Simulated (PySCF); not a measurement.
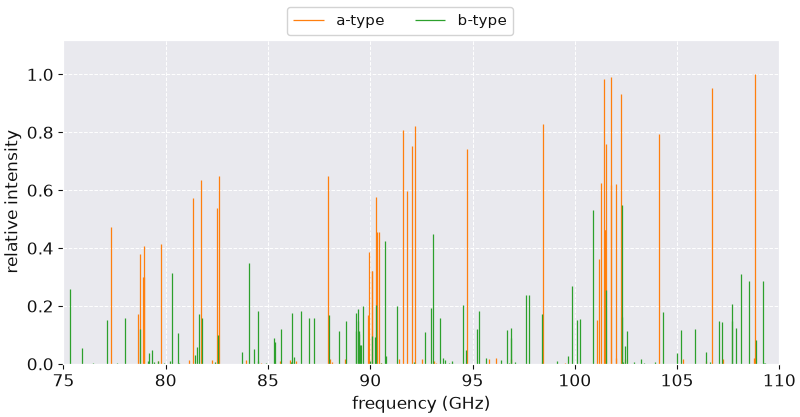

C₂H₅NO ((Z)-acetaldoxime), SMILES C/C=N\O. Simulated rotational absorption lines between 75 and 110 GHz at 40 K: rigid rotor with the equilibrium constants and dipole of one optimised conformer (PBE0-D3(BJ)/def2-SVP, PySCF 2.14.0), commonest isotopes; no centrifugal distortion, hyperfine structure, internal rotation or nuclear-spin weights; lines within 1 MHz of each other are summed. Lines of different type are drawn apart.

> What are the rotational constants, and what kind of rotor is it?

Rotational constants A, B, C = 18.42, 6.330, 4.854 GHz; Ray's κ = −0.78, an asymmetric top on the prolate side.

> Assign the strongest lines, as J(Ka,Kc).

```csv
GHz,upper,lower,type,relative intensity
108.81,"10(2,9)","9(2,8)",a,1.00
101.76,"10(0,10)","9(0,9)",a,0.99
101.41,"10(1,10)","9(1,9)",a,0.98
106.71,"9(2,7)","8(2,6)",a,0.95
102.28,"9(1,8)","8(1,7)",a,0.93
98.45,"9(2,8)","8(2,7)",a,0.83
```

Caveats: coarse grid, loose stop and no frequency check, small forces are noise and the end may be a saddle.

The PBE0-D3(BJ)/def2-SVP geometry optimisation behind this (9 atoms in its input) took 13 s of wall time on one thread of Arm Neoverse V1, with a peak memory of 0.34 GiB. The host was shared with other jobs, which can slow a run.
